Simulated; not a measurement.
**C₄H₁₃NSi (SMILES CCN([SiH3])CC): density, localisation and related maps**

The calculation's input:

```
crystal:
  periodic: [false, false, false]
  atoms:
    - {symbol: C, position_ang: [-1.233025, -0.693671, 1.916677]}
    - {symbol: C, position_ang: [-0.174729, 0.131656, 1.214126]}
    - {symbol: N, position_ang: [-0.338300, 0.165711, -0.226609]}
    - {symbol: Si, position_ang: [-0.902334, -1.194276, -1.121490]}
    - {symbol: C, position_ang: [0.449276, 1.189405, -0.888934]}
    - {symbol: C, position_ang: [1.950061, 0.935435, -0.909295]}
    - {symbol: H, position_ang: [-1.186699, -1.747924, 1.627190]}
    - {symbol: H, position_ang: [-2.235346, -0.324675, 1.690173]}
    - {symbol: H, position_ang: [-1.083804, -0.649413, 2.997386]}
    - {symbol: H, position_ang: [-0.224405, 1.165200, 1.583194]}
    - {symbol: H, position_ang: [0.818533, -0.247613, 1.500985]}
    - {symbol: H, position_ang: [-0.854348, -0.794648, -2.551825]}
    - {symbol: H, position_ang: [-2.295836, -1.565631, -0.758368]}
    - {symbol: H, position_ang: [-0.079845, -2.432970, -0.952552]}
    - {symbol: H, position_ang: [0.249557, 2.149608, -0.393561]}
    - {symbol: H, position_ang: [0.088415, 1.292919, -1.915928]}
    - {symbol: H, position_ang: [2.470474, 1.750396, -1.419103]}
    - {symbol: H, position_ang: [2.179830, 0.005177, -1.435777]}
    - {symbol: H, position_ang: [2.360524, 0.861116, 0.100111]}
basis:
  gaussian: {orbitals: def2-TZVPP}
hamiltonian: {xc: pbe0, dispersion: d4}
output: {orbitals: {seedname: orbitals}}
```

Command:

```sh
dft run in.yaml --threads 4 --pin off --events-out ev --progress --plain --max-ram 11315MiB
```

Geometry: PBE0-D4/def2-TZVP.

These are results of an electronic-structure code, RKS PBE0-D4/def2-TZVPP, not measurements.

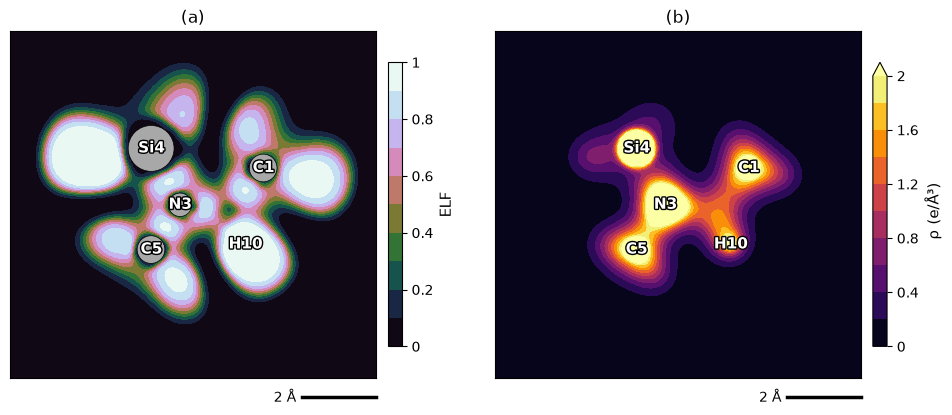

Figure 1. (a) electron localisation function; (b) electron density on the plane of atoms Si4, N3 and C5. Grey discs cover the atomic cores in the ELF map.

### What does the map show?

The section cuts through C, N, Si and H sites.
C–N (1.45 Å): ρ at the midpoint is about 1.9 e/Å³; the ELF peaks at about 0.90 between the atoms, as expected for localised, covalent bonding.
Si–N (1.72 Å): ρ at the midpoint is about 1.1 e/Å³; the ELF peaks at about 0.90 between the atoms: a shared but strongly polarised pair.

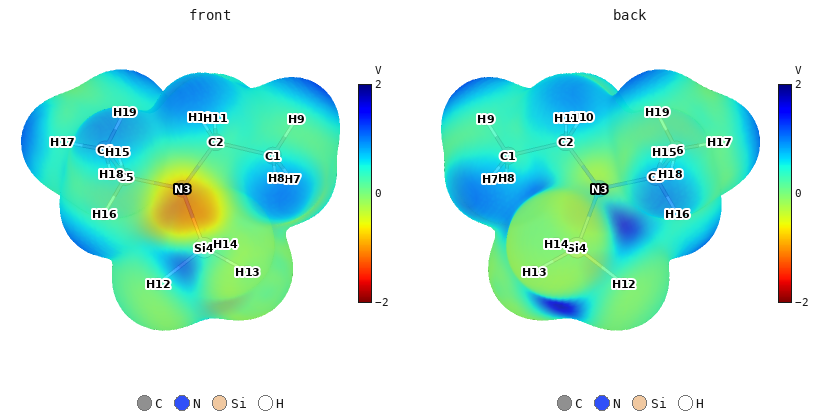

Figure 2. The electrostatic potential painted on the density surface at 0.004 e/bohr³, seen from the front and from behind; red is negative and blue positive.

### Where is the surface potential most negative and most positive?

The most negative region (about −1.0 V) lies over N3, the most positive (about +1.5 V) over Si4. N3 is a likely acceptor of a hydrogen bond.

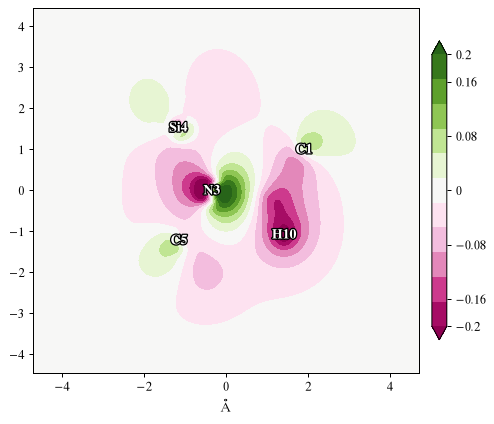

Figure 3. The HOMO on the plane of atoms Si4, N3 and C5 (values in Å⁻³ᐟ²; the overall sign is arbitrary).

### Describe this orbital and give its energy.

It lies mainly on N3 (about 50 %), Si4 (about 10 %), C2 (about 5 %) and C5 (about 5 %). Its energy is −6.29 eV.

Time and hardware: the PBE0-D4/def2-TZVPP single point behind this (19 atoms in its input) took 3.3 s on 4 threads of AMD EPYC 9R45. The host was shared with other jobs. The program was a development build.
